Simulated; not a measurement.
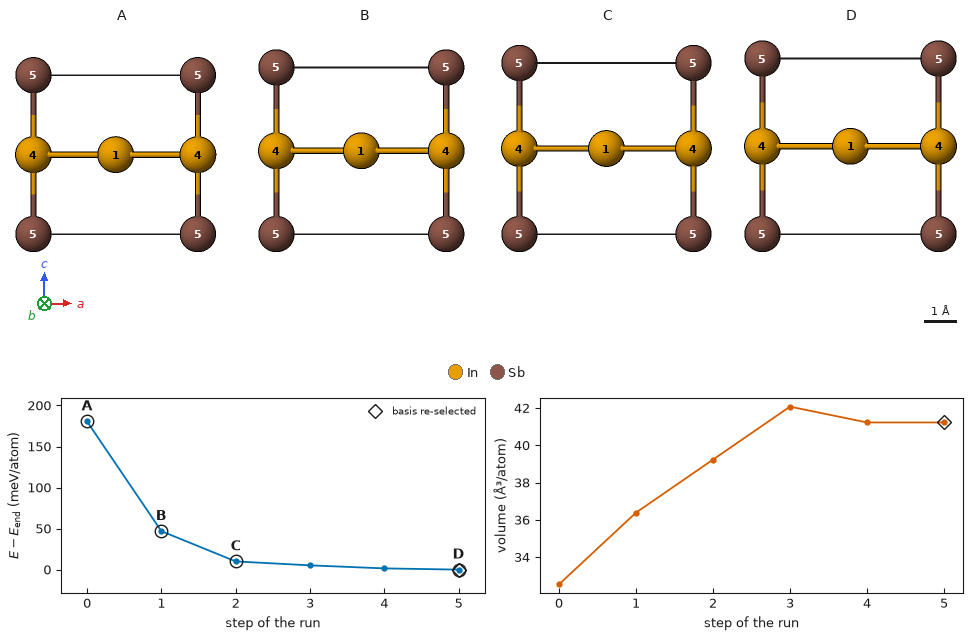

Frames of a relaxation of solid In4Sb (a generated structure, set up in P6/mmm) (coarse preliminary run), marked on the history of the run. The picture is a ball-and-stick view of the cell of the calculation, seen along the b axis.

Method: DFT PBE, scalar-relativistic, plane waves, PAW. Set-up: plane-wave cutoff 420 eV; k-point mesh 3 × 3 × 4; occupations gaussian; smearing width 0.1 eV; no spin polarisation; cell and atoms relaxed; force threshold 0.04 eV/Å; at most 70 steps.

Q: Describe the path.

A: Over 4 accepted moves (5 points after the start) the energy falls by 181 meV per atom. All forces vanish by symmetry, so only the cell relaxes. The pressure goes from 8.29 to 0.12 GPa. The SCF was repeated once at an unchanged geometry on a basis and grid sized afresh for the cell, which shifted the energy by 1.5 meV per atom at most. The atoms keep their places relative to the cell (all moves are under 0.005 Å). Cell: a = b 6.078 → 6.508 Å (+7.1 %), c 5.085 → 5.619 Å (+10.5 %). Volume +26.7 %. Among the contacts that change: In–Sb 2.542 → 2.810 Å, In–In 3.039 → 3.254 Å. The space group stays P6/mmm (No. 191). From step 0 to 1: volume +11.8 %, energy −134 meV per atom. From step 1 to 2: volume +7.8 %, energy −36.9 meV per atom. From step 2 to 5: volume +5.1 %, energy −10.0 meV per atom.

```csv
step,"E − E(0), meV/atom","pressure, GPa","volume, Å³/atom",note
0,0.00,8.29,32.538,
1,-133.66,3.14,36.386,
2,-170.54,1.20,39.232,
3,-175.35,-0.43,42.075,
4,-179.04,0.07,41.227,
5,-180.55,0.12,41.227,"same geometry, new basis"
```

The PBE cell relaxation behind this (5 atoms in its input) needed 9.7 s (wall time) on one thread of AMD EPYC 9R45 (Zen 5), with a peak memory of 0.52 GiB. The command was `dft run input.yaml --threads 1 --pin off --max-ram 2560MiB --backend cpu --events-out ev --progress --plain --runs-dir out`. The host was shared with other jobs. The program was a development build.
